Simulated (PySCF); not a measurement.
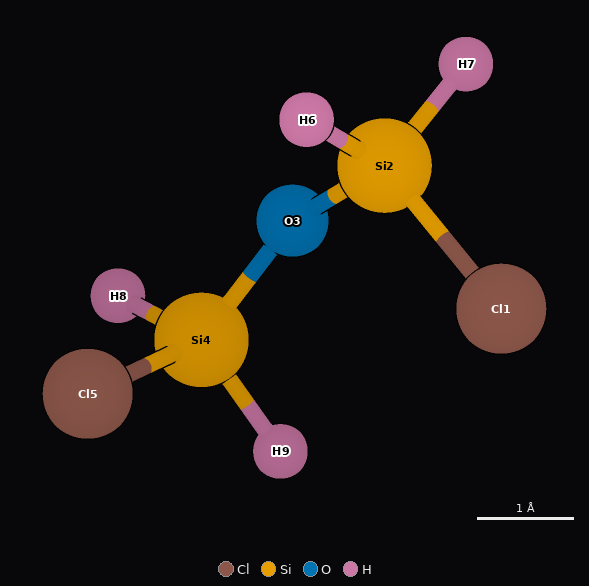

*The input geometry (ball-and-stick view, seen at a tilt; atoms are numbered from 1 in the order of the input).*

Bond lengths as drawn: Cl–Si 2.05 Å, H–Si 1.48 Å and O–Si 1.63 Å.

## Run report: Si2H4Cl2O, property calculation

- system: Si2H4Cl2O, SMILES Cl[SiH2]O[SiH2]Cl
- method: HF/def2-SVP, RHF (PySCF 2.14.0)

The geometry comes from this level: PBE0-D4/def2-TZVP.

## Input file (calc.py)
```python
import numpy
from pyscf import gto, scf, lo

system = gto.M(
    atom='''
Cl    -1.749600     1.875000     0.527500
Si    -0.055000     0.956000     1.221400
O      0.171300    -0.451700     0.434800
Si     0.147900    -1.169200    -1.026700
Cl     1.077500     0.029400    -2.404200
H      1.081800     1.866900     0.979500
H     -0.246000     0.652600     2.652400
H      0.904400    -2.431700    -0.926500
H     -1.243900    -1.373800    -1.475300
''',
    basis='def2-svp',
    verbose=4,
    max_memory=1860,
)

mf = scf.RHF(system)
mf.conv_tol = 0.0001
mf.kernel()

e_tot = mf.e_tot
print('E = %.10f Eh' % e_tot)
mf.analyze()
quad = mf.quad_moment()
occ = mf.mo_coeff[:, mf.mo_occ > 0]
iaos = lo.vec_lowdin(lo.iao.iao(system, occ), mf.get_ovlp())
c = iaos.T @ mf.get_ovlp() @ occ
pop_iao, q_iao = scf.hf.mulliken_pop(lo.iao.reference_mol(system), (c * mf.mo_occ[mf.mo_occ > 0]) @ c.T, numpy.eye(c.shape[0]), verbose=0)
print('IAO charges', numpy.round(q_iao, 4))
```

Hardware: 1 thread of Arm Neoverse V1, 24 GiB of memory available, shared host.

Run as:
```bash
OMP_NUM_THREADS=1 python calc.py
```

## The program's output
```
PySCF version 2.14.0

[INPUT] num. atoms = 9
[INPUT] num. electrons = 74
[INPUT] charge = 0
[INPUT] spin (= nelec alpha-beta = 2S) = 0
[INPUT] symmetry False subgroup None
[INPUT] Mole.unit = angstrom
[INPUT] Symbol           X                Y                Z      unit          X                Y                Z       unit  Magmom
[INPUT]  1 Cl    -1.749600000000   1.875000000000   0.527500000000 AA   -3.306264827539   3.543236483559   0.996830530708 Bohr   0.0
[INPUT]  2 Si    -0.055000000000   0.956000000000   1.221400000000 AA   -0.103934936851   1.806578175084   2.308111488544 Bohr   0.0
[INPUT]  3 O      0.171300000000  -0.451700000000   0.434800000000 AA    0.323710085138  -0.853589290466   0.821652918961 Bohr   0.0
[INPUT]  4 Si     0.147900000000  -1.169200000000  -1.026700000000 AA    0.279490493823  -2.209467784841  -1.940181812091 Bohr   0.0
[INPUT]  5 Cl     1.077500000000   0.029400000000  -2.404200000000 AA    2.036179899219   0.055557948062  -4.543279548679 Bohr   0.0
[INPUT]  6 H      1.081800000000   1.866900000000   0.979500000000 AA    2.044305721554   3.527929701951   1.850986739011 Bohr   0.0
[INPUT]  7 H     -0.246000000000   0.652600000000   2.652400000000 AA   -0.464872626643   1.233235268891   5.012309572796 Bohr   0.0
[INPUT]  8 H      0.904400000000  -2.431700000000  -0.926500000000 AA    1.709068307057  -4.595247017105  -1.750831254410 Bohr   0.0
[INPUT]  9 H     -1.243900000000  -1.373800000000  -1.475300000000 AA   -2.350630326346  -2.596105749927  -2.787912951571 Bohr   0.0

nuclear repulsion = 431.307688240996
number of shells = 50
number of NR pGTOs = 196
number of NR cGTOs = 106
basis = def2-svp
ecp = {}

******** <class 'pyscf.scf.hf.RHF'> ********
method = RHF
initial guess = minao
damping factor = 0
level_shift factor = 0
DIIS = <class 'pyscf.scf.diis.CDIIS'>
diis_start_cycle = 1
diis_space = 8
diis_damp = 0
SCF conv_tol = 0.0001
SCF conv_tol_grad = None
SCF max_cycles = 50
direct_scf = True
direct_scf_tol = 1e-13
Set gradient conv threshold to 0.01
Initial guess from minao.
init E= -1574.00532868118
  HOMO = -0.360032308071903  LUMO = 0.0693470561191241  gap/eV = 11.68401
cycle= 1 E= -1573.6266571247  delta_E= 0.379  |g|= 0.593  |ddm|=  2.8
  HOMO = -0.445305602420782  LUMO = 0.127003823691271  gap/eV = 15.57333
cycle= 2 E= -1573.70258513266  delta_E= -0.0759  |g|= 0.309  |ddm|= 0.784
  HOMO = -0.450792210075513  LUMO = 0.142649991931525  gap/eV = 16.14838
cycle= 3 E= -1573.72219784994  delta_E= -0.0196  |g|= 0.0583  |ddm|= 0.259
  HOMO = -0.449521265052582  LUMO = 0.152460929323441  gap/eV = 16.38077
cycle= 4 E= -1573.72316094227  delta_E= -0.000963  |g|= 0.0164  |ddm|= 0.0817
  HOMO = -0.449748450973134  LUMO = 0.150759285526444  gap/eV = 16.34065
cycle= 5 E= -1573.72325545676  delta_E= -9.45e-05  |g|= 0.00232  |ddm|= 0.025
  HOMO = -0.449997578094739  LUMO = 0.1505785604965  gap/eV = 16.34251
```

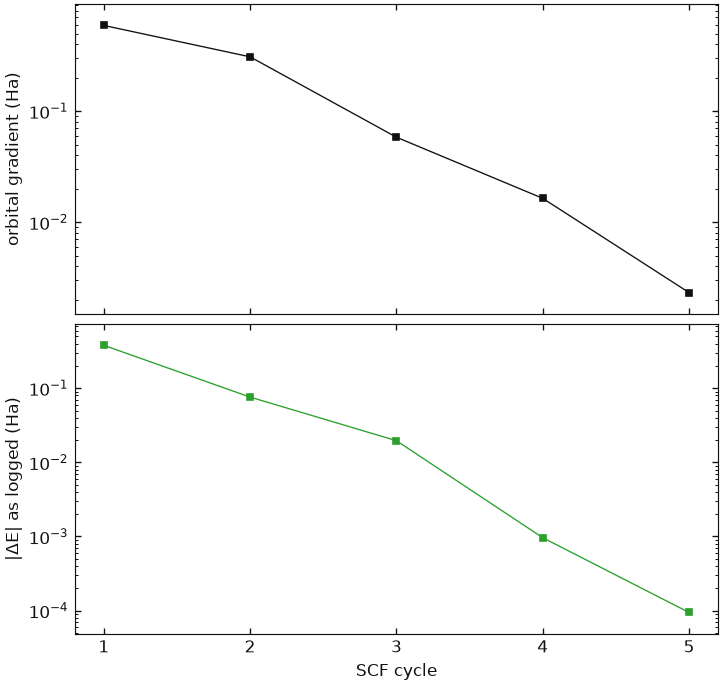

*Convergence of the self-consistent field: orbital gradient and size of the energy change against the SCF cycle.*

The residual falls at every step.

```
Extra cycle  E= -1573.72325871495  delta_E= -3.26e-06  |g|= 0.000989  |ddm|= 0.00435
converged SCF energy = -1573.72325871495
E = -1573.7232587149 Eh
**** SCF Summaries ****
Total Energy =                       -1573.723258714946724
Nuclear Repulsion Energy =             431.307688240995731
One-electron Energy =                -3037.612722157188273
Two-electron Energy =                 1032.581775201245819
Two-electron Coulomb Energy =         1138.346954422276895
DFT Exchange-Correlation Energy =     -105.765179221031076
HOMO-LUMO gap [eV] =                    16.342509141607231
**** MO energy ****
MO #1   energy= -104.791277040128  occ= 2
MO #2   energy= -104.791237145915  occ= 2
MO #3   energy= -68.8374706721627  occ= 2
MO #4   energy= -68.8374218525677  occ= 2
MO #5   energy= -20.5786656178668  occ= 2
MO #6   energy= -10.5561453641525  occ= 2
MO #7   energy= -10.5561072364116  occ= 2
MO #8   energy= -8.03062786491137  occ= 2
MO #9   energy= -8.03058976981517  occ= 2
MO #10  energy= -8.02818568450771  occ= 2
MO #11  energy= -8.02814785730542  occ= 2
MO #12  energy= -8.02808002364266  occ= 2
MO #13  energy= -8.02804239240301  occ= 2
MO #14  energy= -6.20005077457915  occ= 2
MO #15  energy= -6.20003105264335  occ= 2
MO #16  energy= -4.31214687187378  occ= 2
MO #17  energy= -4.31211928471349  occ= 2
MO #18  energy= -4.31087386984446  occ= 2
MO #19  energy= -4.31082933349366  occ= 2
MO #20  energy= -4.30956456454743  occ= 2
MO #21  energy= -4.30954739236542  occ= 2
MO #22  energy= -1.35531640401675  occ= 2
MO #23  energy= -1.10249284698785  occ= 2
MO #24  energy= -1.1003860136671   occ= 2
MO #25  energy= -0.810932785133599 occ= 2
MO #26  energy= -0.686430043094361 occ= 2
MO #27  energy= -0.62647915420565  occ= 2
MO #28  energy= -0.622252330646064 occ= 2
MO #29  energy= -0.614334472499064 occ= 2
MO #30  energy= -0.534264124647963 occ= 2
MO #31  energy= -0.532086861263172 occ= 2
MO #32  energy= -0.505874725151183 occ= 2
MO #33  energy= -0.498270123846745 occ= 2
MO #34  energy= -0.476095942235701 occ= 2
MO #35  energy= -0.46931811671594  occ= 2
MO #36  energy= -0.45219325796323  occ= 2
MO #37  energy= -0.449997578094739 occ= 2
MO #38  energy= 0.1505785604965    occ= 0
MO #39  energy= 0.173402688153881  occ= 0
MO #40  energy= 0.174855994673261  occ= 0
MO #41  energy= 0.189458359259136  occ= 0
MO #42  energy= 0.215599571639379  occ= 0
MO #43  energy= 0.222683013953549  occ= 0
MO #44  energy= 0.244068778747538  occ= 0
MO #45  energy= 0.260838730628642  occ= 0
MO #46  energy= 0.285262377161866  occ= 0
MO #47  energy= 0.376681019901625  occ= 0
MO #48  energy= 0.444564514675634  occ= 0
MO #49  energy= 0.444697486886554  occ= 0
MO #50  energy= 0.487682135029008  occ= 0
MO #51  energy= 0.489413805919304  occ= 0
MO #52  energy= 0.545565424935351  occ= 0
MO #53  energy= 0.563709276380493  occ= 0
MO #54  energy= 0.590539378511033  occ= 0
MO #55  energy= 0.604802918163341  occ= 0
MO #56  energy= 0.616744648462819  occ= 0
MO #57  energy= 0.703221167616553  occ= 0
MO #58  energy= 0.715357493946547  occ= 0
MO #59  energy= 0.721202242492081  occ= 0
MO #60  energy= 0.727187811669692  occ= 0
MO #61  energy= 0.778306438185728  occ= 0
MO #62  energy= 0.782240107871304  occ= 0
MO #63  energy= 0.799860137127269  occ= 0
MO #64  energy= 0.908536526490404  occ= 0
MO #65  energy= 0.920713064899165  occ= 0
MO #66  energy= 1.00748202833419   occ= 0
MO #67  energy= 1.01198161495141   occ= 0
MO #68  energy= 1.01397146559652   occ= 0
MO #69  energy= 1.03516944015229   occ= 0
MO #70  energy= 1.05990028324102   occ= 0
MO #71  energy= 1.0631063597765    occ= 0
MO #72  energy= 1.07137095995997   occ= 0
MO #73  energy= 1.08462744144795   occ= 0
MO #74  energy= 1.12932845832956   occ= 0
MO #75  energy= 1.15256011643194   occ= 0
MO #76  energy= 1.16602681844854   occ= 0
MO #77  energy= 1.20911611799004   occ= 0
MO #78  energy= 1.22359469344034   occ= 0
MO #79  energy= 1.2362978094131    occ= 0
MO #80  energy= 1.23692630366469   occ= 0
MO #81  energy= 1.24054137712368   occ= 0
MO #82  energy= 1.28998940428899   occ= 0
MO #83  energy= 1.294932990717     occ= 0
MO #84  energy= 1.42175439251868   occ= 0
MO #85  energy= 1.44586877575297   occ= 0
MO #86  energy= 1.5374095139616    occ= 0
MO #87  energy= 1.57427705975748   occ= 0
MO #88  energy= 1.6845550032205    occ= 0
MO #89  energy= 1.68559568477582   occ= 0
MO #90  energy= 1.75343623243645   occ= 0
MO #91  energy= 1.78763817992447   occ= 0
MO #92  energy= 1.87111350407089   occ= 0
MO #93  energy= 1.88847569366753   occ= 0
MO #94  energy= 1.89771261914655   occ= 0
MO #95  energy= 1.93745769881825   occ= 0
MO #96  energy= 1.98626088197413   occ= 0
MO #97  energy= 2.03186078303522   occ= 0
MO #98  energy= 2.32518734087838   occ= 0
MO #99  energy= 2.32535156490003   occ= 0
MO #100 energy= 2.47093026412118   occ= 0
MO #101 energy= 2.48568037888203   occ= 0
MO #102 energy= 2.98919100103532   occ= 0
MO #103 energy= 3.0040174916552    occ= 0
MO #104 energy= 3.10185389974402   occ= 0
MO #105 energy= 3.38029041867032   occ= 0
MO #106 energy= 3.54212293717135   occ= 0
 ** Mulliken pop on meta-lowdin orthogonal AOs  **
 ** Mulliken pop  **
pop of  0 Cl 1s           2.00000
pop of  0 Cl 2s           1.99998
pop of  0 Cl 3s           1.84677
pop of  0 Cl 4s           0.00148
pop of  0 Cl 2px          1.99999
pop of  0 Cl 2py          2.00000
pop of  0 Cl 2pz          2.00000
pop of  0 Cl 3px          1.70170
pop of  0 Cl 3py          1.86367
pop of  0 Cl 3pz          1.89595
pop of  0 Cl 4px          0.00080
pop of  0 Cl 4py          0.00047
pop of  0 Cl 4pz          0.00082
pop of  0 Cl 3dxy         0.00529
pop of  0 Cl 3dyz         0.00126
pop of  0 Cl 3dz^2        0.00180
pop of  0 Cl 3dxz         0.00368
pop of  0 Cl 3dx2-y2      0.00334
pop of  1 Si 1s           1.99999
pop of  1 Si 2s           1.99991
pop of  1 Si 3s           0.93605
pop of  1 Si 4s           0.00835
pop of  1 Si 2px          1.99999
pop of  1 Si 2py          1.99998
pop of  1 Si 2pz          1.99999
pop of  1 Si 3px          0.63432
pop of  1 Si 3py          0.54068
pop of  1 Si 3pz          0.70728
pop of  1 Si 4px          0.01487
pop of  1 Si 4py          0.01319
pop of  1 Si 4pz          0.01210
pop of  1 Si 3dxy         0.01906
pop of  1 Si 3dyz         0.01056
pop of  1 Si 3dz^2        0.01794
pop of  1 Si 3dxz         0.00822
pop of  1 Si 3dx2-y2      0.01004
pop of  2 O 1s            1.99998
pop of  2 O 2s            1.59448
pop of  2 O 3s            0.00220
pop of  2 O 2px           1.85423
pop of  2 O 2py           1.71942
pop of  2 O 2pz           1.70438
pop of  2 O 3px           0.00664
pop of  2 O 3py           0.00427
pop of  2 O 3pz           0.00393
pop of  2 O 3dxy          0.00041
pop of  2 O 3dyz          0.00127
pop of  2 O 3dz^2         0.00140
pop of  2 O 3dxz          0.00026
pop of  2 O 3dx2-y2       0.00093
pop of  3 Si 1s           1.99999
pop of  3 Si 2s           1.99991
pop of  3 Si 3s           0.93603
pop of  3 Si 4s           0.00835
pop of  3 Si 2px          1.99999
pop of  3 Si 2py          1.99998
pop of  3 Si 2pz          1.99997
pop of  3 Si 3px          0.77051
pop of  3 Si 3py          0.65088
pop of  3 Si 3pz          0.46087
pop of  3 Si 4px          0.01483
pop of  3 Si 4py          0.01240
pop of  3 Si 4pz          0.01295
pop of  3 Si 3dxy         0.01216
pop of  3 Si 3dyz         0.01398
pop of  3 Si 3dz^2        0.01429
pop of  3 Si 3dxz         0.01331
pop of  3 Si 3dx2-y2      0.01209
pop of  4 Cl 1s           2.00000
pop of  4 Cl 2s           1.99998
pop of  4 Cl 3s           1.84681
pop of  4 Cl 4s           0.00148
pop of  4 Cl 2px          2.00000
pop of  4 Cl 2py          1.99999
pop of  4 Cl 2pz          1.99999
pop of  4 Cl 3px          1.87174
pop of  4 Cl 3py          1.81465
pop of  4 Cl 3pz          1.77497
pop of  4 Cl 4px          0.00087
pop of  4 Cl 4py          0.00081
pop of  4 Cl 4pz          0.00041
pop of  4 Cl 3dxy         0.00287
pop of  4 Cl 3dyz         0.00539
pop of  4 Cl 3dz^2        0.00209
pop of  4 Cl 3dxz         0.00372
pop of  4 Cl 3dx2-y2      0.00129
pop of  5 H 1s            1.13868
pop of  5 H 2s            0.00383
pop of  5 H 2px           0.00347
pop of  5 H 2py           0.00226
pop of  5 H 2pz           0.00037
pop of  6 H 1s            1.13516
pop of  6 H 2s            0.00379
pop of  6 H 2px           0.00026
pop of  6 H 2py           0.00043
pop of  6 H 2pz           0.00530
pop of  7 H 1s            1.13517
pop of  7 H 2s            0.00379
pop of  7 H 2px           0.00179
pop of  7 H 2py           0.00403
pop of  7 H 2pz           0.00016
pop of  8 H 1s            1.13870
pop of  8 H 2s            0.00384
pop of  8 H 2px           0.00529
pop of  8 H 2py           0.00017
pop of  8 H 2pz           0.00063
 ** Mulliken atomic charges  **
charge of    0Cl =     -0.32699
charge of    1Si =      1.06747
charge of    2O =     -0.89381
charge of    3Si =      1.06751
charge of    4Cl =     -0.32707
charge of    5H =     -0.14861
charge of    6H =     -0.14493
charge of    7H =     -0.14494
charge of    8H =     -0.14863
Dipole moment(X, Y, Z, Debye):  0.39450, -1.09473,  1.07218
Traceless quadrupole moment (Debye*A):

IAO charges [-0.3545  1.1963 -0.9541  1.1964 -0.3545 -0.1849 -0.18   -0.18   -0.1849]
```

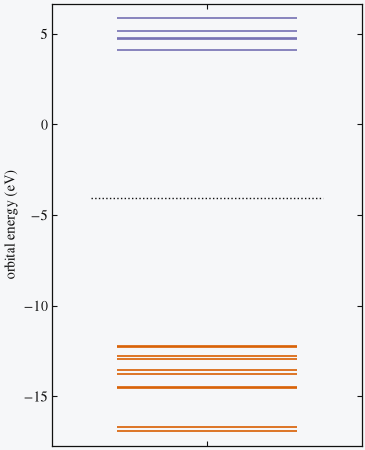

*Orbital energies near the frontier; the dotted line parts filled from empty levels, and levels within 0.02 eV of each other stand side by side.*

Highest filled −12.25 eV, lowest empty 4.10 eV, 16.35 eV apart.

## Summary

| quantity | value |
| --- | --- |
| outcome | converged |
| total energy | −1573.723259 hartree |
| basis functions | 106 |
| HOMO | −12.25 eV |
| LUMO | 4.10 eV |
| dipole moment | 1.58 D |
| wall time | 2.3 s |
| peak memory | 0.24 GiB |
